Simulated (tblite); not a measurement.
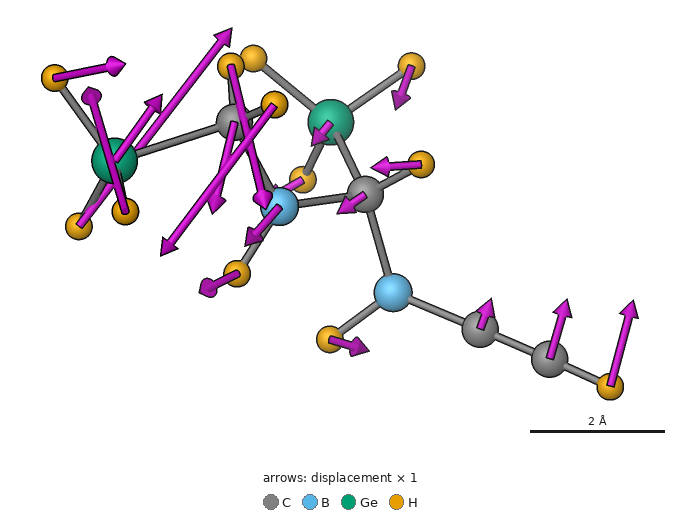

A relaxation of C4H12B2Ge2. The starting structure is drawn; purple arrows show the displacements, at their true length. The two geometries are superimposed by the best rigid fit.

A ball-and-stick model, seen from a free direction.

Level of theory: GFN2-xTB geometry optimisation, gas phase (tblite 0.8.0). 

### Atoms of which element are displaced furthest, and by how much?

Hydrogen: up to 3.80 Å, against 1.51 Å for carbon.

### Describe the change and its energy.

After 253 geometry steps the energy has fallen by 0.960 eV. The atom that moves furthest after the best rigid fit is an H atom (3.80 Å). By element the largest moves are H 3.80 Å, C 1.51 Å, Ge 1.26 Å, B 0.85 Å. Some distances before and after: B–C 1.607 → 1.562 Å, Ge–H 1.544 → 1.505 Å, B–H 1.210 → 1.174 Å, C–Ge 1.965 → 1.990 Å. Bond angles that change, for instance: C–B–H 113.3° → 121.0°, B–C–H 106.9° → 113.7°, C–Ge–H 106.6° → 113.2°. Among other motions, groups turn about B–C by about 90°, B–C by about 50°, C–Ge by about 35°.

Run time: a run of the GFN2-xTB geometry optimisation behind this (20 atoms in its input) took 3.9 s of wall time on one thread of Arm Neoverse N1, with a peak memory of 0.18 GiB. The host was shared, so the time is rough.
